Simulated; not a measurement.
# States layer by layer in Mg/Al(100)

The density of states of Mg/Al(100), projected onto the atoms of each layer (PBE, 6 × 6 k-points in the plane). Symbols along the top name the layers, the dashed line is the Fermi level. The brightest or darkest 1 % of values share one colour.

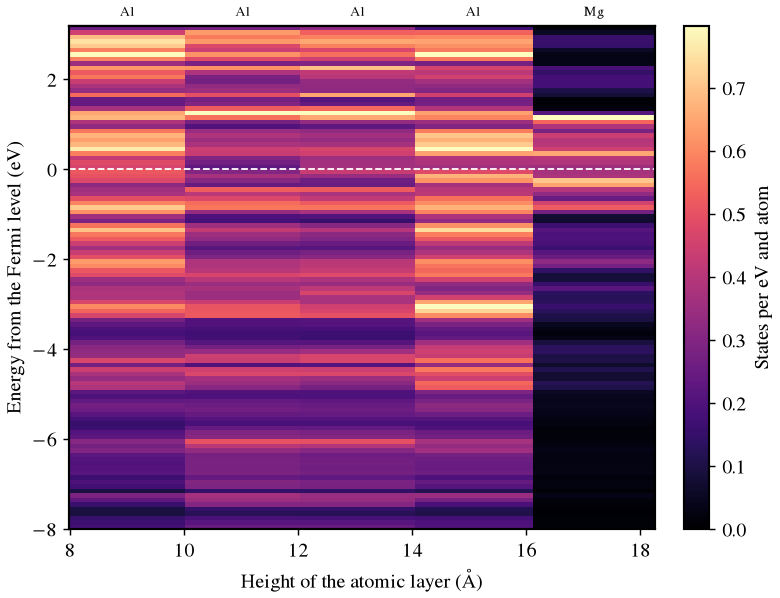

Within 1 eV of the Fermi level the Al layers at 9.0 and 15.1 Å have the most states, 0.55 per eV and atom, and the Al layers at 11.0 and 13.0 Å the fewest, 0.37. There is one Mg atom to 16.4 Å² of surface. Mg sits on the upper face alone, in hollows; whether it would rather sit elsewhere isn't told here. The lower face is bare. Only some of the empty bands were computed, so the map stops below the last of them and may lack states near its top.

Cost of the run (relaxation of atoms and DOS, PBE, MgAl8, 18 atoms, k-mesh 6×6×1, cutoff 420 eV): 81 s of wall time on 2 threads of Arm Neoverse V1, shared host.
